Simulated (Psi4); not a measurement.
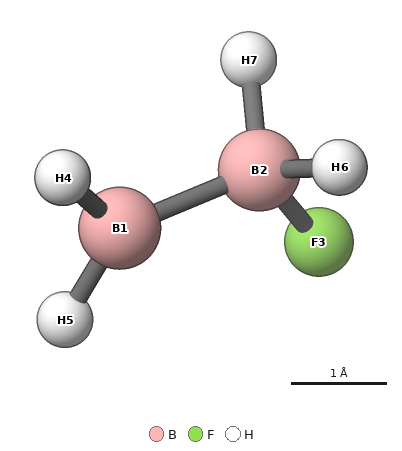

**Figure 1.** The input geometry (ball-and-stick view, seen at a tilt; atoms are numbered from 1 in the order of the input).

## B$_{2}$H$_{4}$F (charge −1): excited-state calculation (part 1 of 2)

B$_{2}$H$_{4}$F, charge −1, computed with EOM-CC3/3-21G, RHF (Psi4 1.11).

The geometry comes from this level: GFN2-xTB.

**Log**
```
Psi4 1.11 release

   => Loading Basis Set <=

    Name: 3-21G
    Role: ORBITAL
    Keyword: BASIS

         ---------------------------------------------------------
                                   SCF
                              RHF Reference
                        1 Threads,   1525 MiB Core
         ---------------------------------------------------------

  ==> Geometry <==

    Molecular point group: c1
    Full point group: C1

    Geometry (in Angstrom), charge = -1, multiplicity = 1:

       Center              X                  Y                   Z               Mass
    ------------   -----------------  -----------------  -----------------  -----------------
         B           -0.000059480347     0.538707551894    -1.448975809994    11.009305360000
         B           -0.000059480347     0.538707551894     0.231755190006    11.009305360000
         F           -0.000059480347    -0.804353522235     0.857118742229    18.998403162730
         H            0.001881386973     1.565610992942    -2.063992743047     1.007825032230
         H           -0.001700815065    -0.410347573022    -2.173840762928     1.007825032230
         H           -0.990421935896     1.119972040340     0.688985155681     1.007825032230
         H            0.992662127646     1.118052575198     0.688099872075     1.007825032230

  Running in c1 symmetry.

  Rotational constants: A =      1.24951  B =      0.27193  C =      0.23570 [cm^-1]
  Rotational constants: A =  37459.48688  B =   8152.30736  C =   7066.25315 [MHz]
  Nuclear repulsion =   54.246353331715980

  Charge       = -1
  Multiplicity = 1
  Electrons    = 24
  Nalpha       = 12
  Nbeta        = 12

  ==> Algorithm <==

  SCF Algorithm Type is PK.
  DIIS enabled.
  MOM disabled.
  Fractional occupation disabled.
  Guess Type is SAD.
  Energy threshold   = 1.00e-08
  Density threshold  = 1.00e-08
  Integral threshold = 1.00e-08

  ==> Primary Basis <==

  Basis Set: 3-21G
    Blend: 3-21G
    Number of shells: 23
    Number of basis functions: 35
    Number of Cartesian functions: 35
    Spherical Harmonics?: false
    Max angular momentum: 1

  ==> Integral Setup <==

  Using in-core PK algorithm.
   Calculation information:
      Number of atoms:                   7
      Number of AO shells:              23
      Number of primitives:             39
      Number of atomic orbitals:        35
      Number of basis functions:        35

      Integral cutoff                 1.00e-08
      Number of threads:                 1

  Performing in-core PK
  Using 397530 doubles for integral storage.
  We computed 33317 shell quartets total.
  Whereas there are 38226 unique shell quartets.

  ==> DiskJK: Disk-Based J/K Matrices <==

    J tasked:                  Yes
    K tasked:                  Yes
    wK tasked:                  No
    Memory [MiB]:             1144
    Schwarz Cutoff:          1E-08

  Minimum eigenvalue in the overlap matrix is 9.9899739989E-03.
  Reciprocal condition number of the overlap matrix is 2.5120458165E-03.
    Using symmetric orthogonalization.

  ==> Pre-Iterations <==

  SCF Guess: Superposition of Atomic Densities via on-the-fly atomic UHF (no occupation information).

   -------------------------
    Irrep   Nso     Nmo
   -------------------------
     A         35      35
   -------------------------
    Total      35      35
   -------------------------

  ==> Iterations <==

                        Total Energy        Delta E     RMS |[F,P]|

   @RHF iter SAD:  -149.03660241828530   -1.49037e+02   0.00000e+00
   @RHF iter   1:  -150.24635819827125   -1.20976e+00   9.45330e-03 DIIS/ADIIS
   @RHF iter   2:  -150.29974461847178   -5.33864e-02   4.54125e-03 DIIS/ADIIS
   @RHF iter   3:  -150.30693124976401   -7.18663e-03   6.70222e-04 DIIS/ADIIS
   @RHF iter   4:  -150.30758951560935   -6.58266e-04   2.40529e-04 DIIS/ADIIS
   @RHF iter   5:  -150.30769926860768   -1.09753e-04   4.67585e-05 DIIS
   @RHF iter   6:  -150.30770517363649   -5.90503e-06   8.13075e-06 DIIS
   @RHF iter   7:  -150.30770534212962   -1.68493e-07   1.54602e-06 DIIS
   @RHF iter   8:  -150.30770534621473   -4.08511e-09   3.68481e-07 DIIS
   @RHF iter   9:  -150.30770534645626   -2.41528e-10   5.11926e-08 DIIS
   @RHF iter  10:  -150.30770534646055   -4.29168e-12   9.75090e-09 DIIS
  Energy and wave function converged.

  ==> Post-Iterations <==

    Orbital Energies [Eh]
    ---------------------

    Doubly Occupied:

       1A    -25.820237     2A     -7.327523     3A     -7.283268
       4A     -1.234219     5A     -0.514655     6A     -0.430365
       7A     -0.340715     8A     -0.340652     9A     -0.310740
      10A     -0.264072    11A     -0.176907    12A     -0.151477

    Virtual:

      13A      0.294637    14A      0.485701    15A      0.535196
      16A      0.587394    17A      0.624435    18A      0.626776
      19A      0.689960    20A      0.821834    21A      0.851632
      22A      0.884688    23A      0.935544    24A      0.974277
      25A      1.047303    26A      1.123390    27A      1.509231
      28A      1.594292    29A      1.623202    30A      1.634458
      31A      1.677635    32A      2.656726    33A      2.662303
      34A      2.762114    35A      4.260979

    Final Occupation by Irrep:
              A
    DOCC [    12 ]
    NA   [    12 ]
    NB   [    12 ]

  @RHF Final Energy:  -150.30770534646055

   => Energetics <=

    Nuclear Repulsion Energy =             54.2463533317159801
    One-Electron Energy =                -320.7184568842769181
    Two-Electron Energy =                 116.1643982061004010
    Total Energy =                       -150.3077053464605513

Computation Completed

Properties will be evaluated at   0.000000,   0.000000,   0.000000 [a0]

Properties computed using the SCF density matrix

 Multipole Moments:

 ------------------------------------------------------------------------------------
     Multipole            Electronic (a.u.)      Nuclear  (a.u.)        Total (a.u.)
 ------------------------------------------------------------------------------------

 L = 1.  Multiply by 2.5417464519 to convert [e a0] to [Debye]
 Dipole X            :         -0.0037490            0.0024390           -0.0013101
 Dipole Y            :         -3.3919629            2.9124116           -0.4795513
 Dipole Z            :          2.0382787           -2.3296220           -0.2913433
 Magnitude           :                                                    0.5611168

 ------------------------------------------------------------------------------------

	total time  =          0 seconds =       0.00 minutes
 MINTS: Wrapper to libmints.

   Calculation information:
      Number of threads:                 1
      Number of atoms:                   7
      Number of AO shells:              23
      Number of SO shells:              23
      Number of primitives:             39
      Number of atomic orbitals:        35
      Number of basis functions:        35

      Number of irreps:                  1
      Integral cutoff                 1.00e-08
      Number of functions per irrep: [  35 ]

 OEINTS: Overlap, kinetic, potential, dipole, and quadrupole integrals
         stored in file 35.

      Computing two-electron integrals...done
      Computed 140193 non-zero two-electron integrals.
        Stored in file 33.

	Wfn Parameters:
	--------------------
	Wavefunction         = CC3
	Number of irreps     = 1
	Number of MOs        = 35
	Number of active MOs = 32
	AO-Basis             = NONE
	Semicanonical        = false
	Reference            = RHF
	Print Level          = 1

	IRREP	# MOs	# FZDC	# DOCC	# SOCC	# VIRT	# FZVR
	-----	-----	------	------	------	------	------
	 A	   35	    3	    9	    0	    23	    0
	Transforming integrals...
	IWL integrals will be deleted.
	(OO|OO)...
	Presorting SO-basis two-electron integrals.
	Sorting File: SO Ints (nn|nn) nbuckets = 1
	Constructing frozen core operators
	Starting first half-transformation.
	Sorting half-transformed integrals.
	First half integral transformation complete.
	Starting second half-transformation.
	Two-electron integral transformation complete.
	(OO|OV)...
	Starting second half-transformation.
	Two-electron integral transformation complete.
	(OO|VV)...
	Starting second half-transformation.
	Two-electron integral transformation complete.
	(OV|OO)...
	Starting first half-transformation.
	Sorting half-transformed integrals.
	First half integral transformation complete.
	Starting second half-transformation.
	Two-electron integral transformation complete.
	(OV|OV)...
	Starting second half-transformation.
	Two-electron integral transformation complete.
	(OV|VV)...
	Starting second half-transformation.
	Two-electron integral transformation complete.
	(VV|OO)...
	Starting first half-transformation.
	Sorting half-transformed integrals.
	First half integral transformation complete.
	Starting second half-transformation.
	Two-electron integral transformation complete.
	(VV|OV)...
	Starting second half-transformation.
	Two-electron integral transformation complete.
	(VV|VV)...
	Starting second half-transformation.
	Two-electron integral transformation complete.
	Frozen core energy     =   -143.99845288924982

	Size of irrep 0 of <ab|cd> integrals:      0.280 (MW) /      2.239 (MB)
	Total:                                     0.280 (MW) /      2.239 (MB)

	Size of irrep 0 of <ia|bc> integrals:      0.110 (MW) /      0.876 (MB)
	Total:                                     0.110 (MW) /      0.876 (MB)

	Size of irrep 0 of tijab amplitudes:       0.043 (MW) /      0.343 (MB)
	Total:                                     0.043 (MW) /      0.343 (MB)

	Nuclear Rep. energy          =     54.24635333171598
	SCF energy                   =   -150.30770534646055
	One-electron energy          =   -113.58360747408430
	Two-electron energy          =     53.02800168964966
	Reference energy             =   -150.30770534196847

	total time  =          0 seconds =       0.00 minutes
            **************************
            *                        *
            *        CCENERGY        *
            *                        *
            **************************

    Nuclear Rep. energy (wfn)     =   54.246353331715980
    SCF energy          (wfn)     = -150.307705346460551
    Reference energy    (file100) = -150.307705341968472

    Input parameters:
    -----------------
    Wave function   =     CC3
    Reference wfn   =     RHF
    Brueckner       =     No
    Memory (Mbytes) =     1600.0
    Maxiter         =     50
    R_Convergence   =     1.0e-07
    E_Convergence   =     1.0e-06
    Restart         =     Yes
    DIIS            =     Yes
    AO Basis        =     NONE
    ABCD            =     NEW
    Cache Level     =     2
    Cache Type      =     LOW
    Print Level     =     1
    Num. of threads =     1
    # Amps to Print =     10
    Print MP2 Amps? =     No
    Analyze T2 Amps =     No
    Print Pair Ener =     No
    Local CC        =     No
    T3 Ws incore    =     No
    SCS-MP2         =     False
    SCSN-MP2        =     False
    SCS-CCSD        =     False
```

Cost: the Psi4 run behind this (7 atoms in its input) needed 29 s of wall time on one thread of AMD EPYC 9R45 (Zen 5). Launch command: `psi4 -n 1 calc.in calc.out`. The host was shared, so the time is rough.
